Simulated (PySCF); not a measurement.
```xyz
11
charge 0, multiplicity 1
Si    0.5918   -0.2146   -0.4616
C    -1.1633   -0.8120    0.1775
Si   -2.2431   -2.0941   -0.7333
H     0.8025    1.1022    0.2856
H     1.5510   -1.2041   -0.0049
H     0.5988    0.2571   -1.9314
H    -1.8179    0.0275    0.3914
H    -0.9338   -1.1362    1.1868
H    -1.6960   -3.4943   -0.7570
H    -2.3112   -1.4542   -2.0684
H    -3.4019   -2.2885    0.2484
```

Geometry: a frame of a GFN2-xTB molecular-dynamics simulation, not a minimum.

Work out the structure from the coordinates.

The molecule is CH8Si2. Its SMILES string is `[SiH3]C[SiH3]`. It has no ring. Among its groups: Si–H bond. Coordination, clear cases only: 1 Si tetrahedral; 1 C tetrahedral.

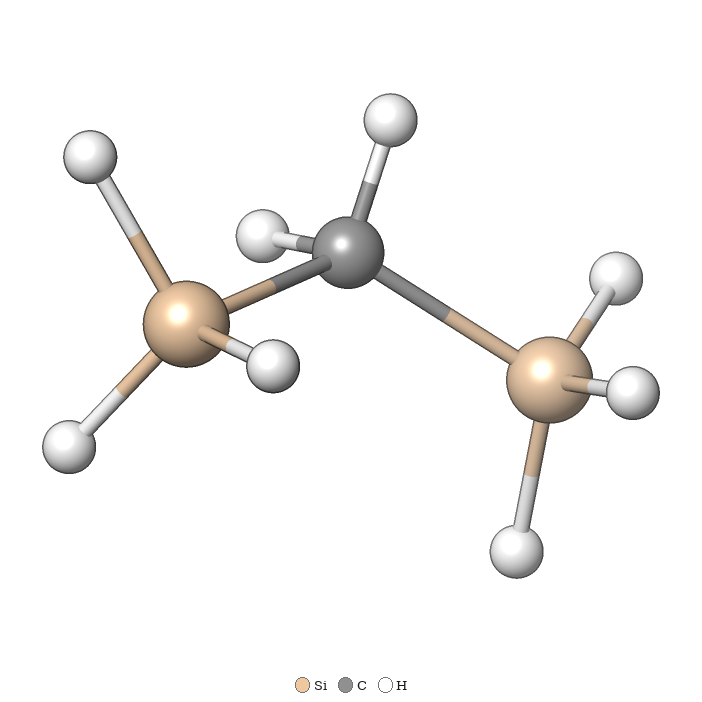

Run time: the TDDFT PBE0/def2-SVPD run behind this (11 atoms in its input) needed 5.3 s on one thread of Intel Xeon 6985P-C, with a peak memory of 0.58 GiB. The host was shared, so the time is rough.
